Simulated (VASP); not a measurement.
# Te: structure and properties in VASP, part 4 of 7

What structure and properties does r2SCAN + rVV10 give Te, and how near are they to the measured ones? The start is a cell from a database of measured crystal structures.

VASP 6.6.1, plane waves and PAW; the level of theory is named at each step.

So far, gap on the k-mesh (eV): 0.336 in steps 2, 3, 4 and 6. The relaxed cell has a = 4.483, c = 5.945 Å (conventional setting).

### Step 7. Zone-centre phonons (r2SCAN + rVV10)

Level of this step: r2SCAN with rVV10; plane waves and PAW (Te) (VASP).

Zone-centre modes test whether the atoms sit at a minimum within this cell. IBRION = 6 takes the force constants from differences of forces between displaced cells, so the forces must be tight.

INCAR reads:

```
SYSTEM = Te
PREC = Accurate
ENCUT = 400
EDIFF = 1E-08
NELM = 100
ISMEAR = 0
SIGMA = 0.05
LREAL = .FALSE.
ALGO = Normal
METAGGA = R2SCAN
LUSE_VDW = .TRUE.
IVDW_NL = 2
BPARAM = 11.95
CPARAM = 0.0093
LASPH = .TRUE.
NBANDS = 15
LORBIT = 11
LWAVE = .FALSE.
LCHARG = .FALSE.
KPAR = 2
IBRION = 6
NFREE = 2
POTIM = 0.015
ISIF = 2
NSW = 1
```

POSCAR reads:

```
Te
1.0
    4.4833029524      0.0000000000      0.0000000000
   -2.2416514762      3.8826542496      0.0000000000
    0.0000000000      0.0000000000      5.9449296644
Te
3
Direct
    0.2646617998      0.0000000000      0.3333333333
    0.0000000000      0.2646617998      0.6666666667
    0.7353382002      0.7353382002      0.0000000000
```

KPOINTS reads:

```
Automatic mesh
0
Gamma
6 6 4
0 0 0
```

Potentials, in the order of the species: Te (PBE family, release 64).

Started as:

```sh
mpirun -np 2 vasp_std
```

What it wrote:

```text
[... set-up lines as in an earlier step ...]
 entering main loop
       N       E                     dE             d eps       ncg     rms          rms(c)
Total rVV10 correction in eV:      0.4842237    27.8910393
Total rVV10 correction in eV:      0.4842237    27.8910393
[... 5 cycles as in an earlier step ...]
Total rVV10 correction in eV:      0.4823080    27.8910391
Total rVV10 correction in eV:      0.4823080    27.8910391
[... 1 cycle as in an earlier step ...]
Total rVV10 correction in eV:      0.4924048    27.8910391
Total rVV10 correction in eV:      0.4924048    27.8910391
[... 1 cycle as in an earlier step ...]
Total rVV10 correction in eV:      0.4894662    27.8910391
Total rVV10 correction in eV:      0.4894662    27.8910391
[... 1 cycle as in an earlier step ...]
Total rVV10 correction in eV:      0.4896902    27.8910391
Total rVV10 correction in eV:      0.4896902    27.8910391
[... 1 cycle as in an earlier step ...]
Total rVV10 correction in eV:      0.4903013    27.8910391
Total rVV10 correction in eV:      0.4903013    27.8910391
[... 1 cycle as in an earlier step ...]
Total rVV10 correction in eV:      0.4905986    27.8910391
Total rVV10 correction in eV:      0.4905986    27.8910391
[... 1 cycle as in an earlier step ...]
Total rVV10 correction in eV:      0.4906003    27.8910391
Total rVV10 correction in eV:      0.4906003    27.8910391
DAV:  12    -0.757364113623E+02    0.22828E-06   -0.45479E-06   874   0.135E-02    0.596E-03
Total rVV10 correction in eV:      0.4906080    27.8910391
Total rVV10 correction in eV:      0.4906080    27.8910391
DAV:  13    -0.757364110713E+02    0.29104E-06   -0.24845E-07   979   0.390E-03    0.200E-03
Total rVV10 correction in eV:      0.4906077    27.8910391
Total rVV10 correction in eV:      0.4906077    27.8910391
DAV:  14    -0.757364110558E+02    0.15512E-07   -0.20815E-08   815   0.924E-04    0.190E-03
Total rVV10 correction in eV:      0.4906072    27.8910391
Total rVV10 correction in eV:      0.4906072    27.8910391
DAV:  15    -0.757364110533E+02    0.24590E-08   -0.12136E-08   521   0.706E-04
Total rVV10 correction in eV:      0.4906073    27.8910391
Total rVV10 correction in eV:      0.4906073    27.8910391
Total rVV10 correction in eV:      0.4906074    27.8910391
Total rVV10 correction in eV:      0.4906074    27.8910391
   1 F= -.75736411E+02 E0= -.75736411E+02  d E =-.137832E-07
 Found     3 degrees of freedom:
 Finite differences POTIM= 0.01500 DOF=   3
 bond charge predicted
       N       E                     dE             d eps       ncg     rms          rms(c)
Total rVV10 correction in eV:      0.4902598    27.8910391
Total rVV10 correction in eV:      0.4902598    27.8910391
DAV:   1    -0.757353272995E+02    0.10838E-02   -0.92814E-02  1410   0.164E+00    0.142E-01
Total rVV10 correction in eV:      0.4901821    27.8910391
Total rVV10 correction in eV:      0.4901821    27.8910391
DAV:   2    -0.757359367234E+02   -0.60942E-03   -0.28005E-03  1760   0.345E-01    0.349E-02
Total rVV10 correction in eV:      0.4901470    27.8910391
Total rVV10 correction in eV:      0.4901470    27.8910391
DAV:   3    -0.757359459044E+02   -0.91810E-05   -0.46365E-05  1803   0.500E-02    0.357E-02
Total rVV10 correction in eV:      0.4901321    27.8910391
Total rVV10 correction in eV:      0.4901321    27.8910391
DAV:   4    -0.757359470557E+02   -0.11514E-05   -0.22176E-06  1874   0.102E-02    0.271E-02
Total rVV10 correction in eV:      0.4901109    27.8910391
Total rVV10 correction in eV:      0.4901109    27.8910391
DAV:   5    -0.757359474111E+02   -0.35536E-06   -0.32378E-06  1634   0.126E-02    0.539E-03
Total rVV10 correction in eV:      0.4901108    27.8910391
Total rVV10 correction in eV:      0.4901108    27.8910391
DAV:   6    -0.757359475124E+02   -0.10128E-06   -0.14099E-07  2054   0.254E-03    0.285E-03
Total rVV10 correction in eV:      0.4901125    27.8910391
Total rVV10 correction in eV:      0.4901125    27.8910391
DAV:   7    -0.757359477154E+02   -0.20296E-06   -0.23835E-08  1289   0.101E-03    0.714E-04
Total rVV10 correction in eV:      0.4901123    27.8910391
Total rVV10 correction in eV:      0.4901123    27.8910391
DAV:   8    -0.757359477169E+02   -0.15630E-08   -0.30797E-09   971   0.417E-04
Total rVV10 correction in eV:      0.4901120    27.8910391
Total rVV10 correction in eV:      0.4901120    27.8910391
Total rVV10 correction in eV:      0.4901121    27.8910391
Total rVV10 correction in eV:      0.4901121    27.8910391
   2 F= -.75735948E+02 E0= -.75735948E+02  d E =-.134451E-07
[...]
3 F= -.75736067E+02 E0= -.75736067E+02  d E =-.141087E-07
[...]
4 F= -.75736123E+02 E0= -.75736123E+02  d E =-.195153E-07
[...]
5 F= -.75736123E+02 E0= -.75736123E+02  d E =-.195152E-07
[...]
6 F= -.75735786E+02 E0= -.75735786E+02  d E =-.215413E-07
 Finite differences progress:
  Degree of freedom:   3/  3
  Displacement:        1/  2
  Total:               5/  6
 bond charge predicted
       N       E                     dE             d eps       ncg     rms          rms(c)
Total rVV10 correction in eV:      0.4906196    27.8910390
Total rVV10 correction in eV:      0.4906196    27.8910390
DAV:   1    -0.757337522572E+02    0.20336E-02   -0.22995E-01  2322   0.249E+00    0.354E-01
Total rVV10 correction in eV:      0.4906172    27.8910391
Total rVV10 correction in eV:      0.4906172    27.8910391
DAV:   2    -0.757356791558E+02   -0.19269E-02   -0.93513E-03  2966   0.609E-01    0.173E-01
Total rVV10 correction in eV:      0.4906156    27.8910391
Total rVV10 correction in eV:      0.4906156    27.8910391
DAV:   3    -0.757357725979E+02   -0.93442E-04   -0.45258E-04  2889   0.134E-01    0.933E-02
Total rVV10 correction in eV:      0.4906148    27.8910391
Total rVV10 correction in eV:      0.4906148    27.8910391
DAV:   4    -0.757357825856E+02   -0.99877E-05   -0.26539E-05  3088   0.351E-02    0.423E-02
Total rVV10 correction in eV:      0.4906139    27.8910391
Total rVV10 correction in eV:      0.4906139    27.8910391
DAV:   5    -0.757357863105E+02   -0.37249E-05   -0.62751E-06  2938   0.178E-02    0.875E-03
Total rVV10 correction in eV:      0.4906133    27.8910391
Total rVV10 correction in eV:      0.4906133    27.8910391
DAV:   6    -0.757357866030E+02   -0.29245E-06   -0.71739E-07  2931   0.603E-03    0.268E-03
Total rVV10 correction in eV:      0.4906131    27.8910391
Total rVV10 correction in eV:      0.4906131    27.8910391
DAV:   7    -0.757357866168E+02   -0.13823E-07   -0.56422E-08  2875   0.172E-03    0.771E-04
Total rVV10 correction in eV:      0.4906131    27.8910391
Total rVV10 correction in eV:      0.4906131    27.8910391
DAV:   8    -0.757357866254E+02   -0.85782E-08   -0.18871E-08  1961   0.920E-04
Total rVV10 correction in eV:      0.4906131    27.8910391
Total rVV10 correction in eV:      0.4906131    27.8910391
Total rVV10 correction in eV:      0.4906131    27.8910391
Total rVV10 correction in eV:      0.4906131    27.8910391
   7 F= -.75735787E+02 E0= -.75735787E+02  d E =-.215378E-07
 Finite differences progress:
  Degree of freedom:   3/  3
  Displacement:        2/  2
  Total:               6/  6
```

Run time: 7.9 min. Hardware: 2 MPI ranks of Intel Xeon 6975P-C (Granite Rapids), shared host; peak memory 0.74 GiB.

From OUTCAR (step 7):

```text
   NELECT =      18.0000    total number of electrons

 E-fermi :   5.7474

 k-point     1 :       0.0000    0.0000    0.0000
  band No.  band energies     occupation
    ...
      5       2.7089      2.00000
      6       2.7143      2.00000
      7       3.8685      2.00000
      8       3.8690      2.00000
      9       4.7541      2.00000
     10       6.6939      0.00000
     11       6.7315      0.00000
     12       7.3612      0.00000
     13      10.8797      0.00000
     14      10.9058      0.00000
    ...

  Total       -0.0188496     -0.0197274     -0.0189058      0.0420040      0.0006347      0.1025473
  in kB       -0.2918356     -0.3054261     -0.2927066      0.6503215      0.0098273      1.5876733
  external PRESSURE =      -0.2966561 kB  Pullay stress =       0.0000000 kB

 POSITION                                       TOTAL-FORCE (eV/Angst)
 -----------------------------------------------------------------------------------
      1.18656      0.00000      1.96664        -0.002735      0.011235      0.083420
     -0.59328      1.02759      3.96329         0.011112     -0.008653     -0.040856
      1.64837      2.85506      0.00000        -0.008377     -0.002582     -0.042564
 -----------------------------------------------------------------------------------
    total drift:                                0.000032      0.000039      0.000077

  FREE ENERGIE OF THE ION-ELECTRON SYSTEM (eV)
  ---------------------------------------------------
  free  energy   TOTEN  =       -75.7357866254 eV

  energy  without entropy=      -75.7357866038  energy(sigma->0) =      -75.73578661

 Eigenvectors and eigenvalues of the dynamical matrix
 ----------------------------------------------------

   1 f  =    4.123662 THz    25.909736 2PiTHz  137.550575 cm-1    17.054090 meV
             X         Y         Z           dx          dy          dz
      1.186559  0.000000  1.981643     0.079986   -0.165851   -0.697135
     -0.593280  1.027590  3.963286    -0.183636    0.013809    0.639454
      1.648372  2.855064  0.000000     0.103765    0.152282    0.057681

   2 f  =    4.123662 THz    25.909736 2PiTHz  137.550575 cm-1    17.054090 meV
             X         Y         Z           dx          dy          dz
      1.186559  0.000000  1.981643    -0.166011   -0.079909   -0.335887
     -0.593280  1.027590  3.963286     0.013649    0.183713   -0.435793
      1.648372  2.855064  0.000000     0.152122   -0.103688    0.771680

   3 f  =    3.566230 THz    22.407284 2PiTHz  118.956626 cm-1    14.748735 meV
             X         Y         Z           dx          dy          dz
      1.186559  0.000000  1.981643    -0.577350   -0.000000    0.000000
     -0.593280  1.027590  3.963286     0.288675   -0.500000    0.000000
      1.648372  2.855064  0.000000     0.288675    0.500000   -0.000000

   4 f  =    2.629812 THz    16.523598 2PiTHz   87.721098 cm-1    10.876025 meV
             X         Y         Z           dx          dy          dz
      1.186559  0.000000  1.981643     0.274106   -0.473692    0.225412
     -0.593280  1.027590  3.963286    -0.547282   -0.000883   -0.225750
      1.648372  2.855064  0.000000     0.272876    0.474055    0.000338

   5 f  =    2.629812 THz    16.523598 2PiTHz   87.721098 cm-1    10.876025 meV
             X         Y         Z           dx          dy          dz
      1.186559  0.000000  1.981643    -0.473345   -0.274306    0.130532
     -0.593280  1.027590  3.963286    -0.000537    0.547082    0.129947
      1.648372  2.855064  0.000000     0.474402   -0.273076   -0.260479

   6 f  =    2.611554 THz    16.408881 2PiTHz   87.112081 cm-1    10.800517 meV
             X         Y         Z           dx          dy          dz
      1.186559  0.000000  1.981643    -0.000000    0.577350   -0.000513
     -0.593280  1.027590  3.963286    -0.500000   -0.288675   -0.000513
      1.648372  2.855064  0.000000     0.500000   -0.288675   -0.000513

   7 f/i=    0.001109 THz     0.006969 2PiTHz    0.036996 cm-1     0.004587 meV
             X         Y         Z           dx          dy          dz
      1.186559  0.000000  1.981643    -0.306908   -0.488937   -0.000177
     -0.593280  1.027590  3.963286    -0.306661   -0.489068    0.000185
      1.648372  2.855064  0.000000    -0.306898   -0.489217   -0.000008

   8 f/i=    0.001109 THz     0.006969 2PiTHz    0.036996 cm-1     0.004587 meV
             X         Y         Z           dx          dy          dz
      1.186559  0.000000  1.981643     0.489211   -0.306736   -0.000111
     -0.593280  1.027590  3.963286     0.489080   -0.306983   -0.000098
      1.648372  2.855064  0.000000     0.488931   -0.306747    0.000209

   9 f/i=    0.002320 THz     0.014579 2PiTHz    0.077396 cm-1     0.009596 meV
             X         Y         Z           dx          dy          dz
      1.186559  0.000000  1.981643     0.000000    0.000513    0.577350
     -0.593280  1.027590  3.963286    -0.000444   -0.000256    0.577350
      1.648372  2.855064  0.000000     0.000444   -0.000256    0.577350

 ELASTIC MODULI CONTR FROM IONIC RELAXATION (kBar)
 Direction    XX          YY          ZZ          XY          YZ          ZX
 --------------------------------------------------------------------------------
 XX        -281.4413   -113.2475   -240.9168     -0.0000   -122.1155     -0.0000
 YY        -113.2475   -281.4413   -240.9168      0.0000    122.1155      0.0000
 ZZ        -240.9168   -240.9168   -294.1097     -0.0000     -0.0000     -0.0000
 XY          -0.0000      0.0000     -0.0000    -84.0969     -0.0000   -122.1159
 YZ        -122.1155    122.1155      0.0000     -0.0000   -206.2356     -0.0000
 ZX          -0.0000      0.0000     -0.0000   -122.1159     -0.0000   -206.2367
 --------------------------------------------------------------------------------

[... 9 parts as in an earlier step ...]

[... 8 further parts left out ...]
```

The last energy, forces, stress and levels in OUTCAR belong to the last displaced cell, not to the cell of POSCAR.

This step gave:

```yaml
bands: 15
irreducible_k_points: 24
pressure_of_the_cell: -0.03295 GPa
largest_force_of_the_cell: 0.003922 eV/Å
```

Transverse limit, no LO-TO splitting. Modes at Γ:

```
mode  frequency (cm⁻¹)  symmetry
   1              -0.1  acoustic
   2               0.0  acoustic
   3               0.0  acoustic
   4              87.1        A2
   5              87.7         E
   6              87.7         E
   7             119.0        A1
   8             137.6         E
   9             137.6         E
```

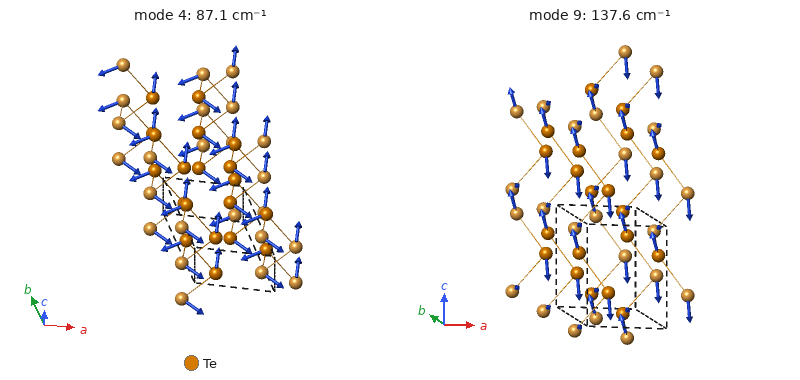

Displacement patterns of modes 4 and 9 at Γ; arrows are exaggerated. 1×2×2 cells are drawn. Some periodic images of atoms are drawn too.

The three acoustic modes lie within 0.1 cm⁻¹ of zero, and all others are real. By the characters of their eigenvectors the optical modes sort into (cm⁻¹) Raman active: E 88, A1 119, E 138; infrared active: A2 87, E 88, E 138.

[end of part 4 of 7]

[Lines on the potential files, build, host, timing and source positions are cut from VASP's logs without a mark.]

[Logs are printed without paths, hosts, clocks, repeated set-up lines and the standing remarks that a program may print on its own settings, such as how far it seeks lower states.]

[Hosts, paths, dates, database ids (printed as entryN), source tags and the programs' standing remarks are cut or masked in the printed files.]

[A measured line is paired with the nearest computed mode of its activity, which favours agreement.]

[In band tables of VASP the shares of atoms and orbitals are scaled to a sum of 1 inside the atoms' spheres.]
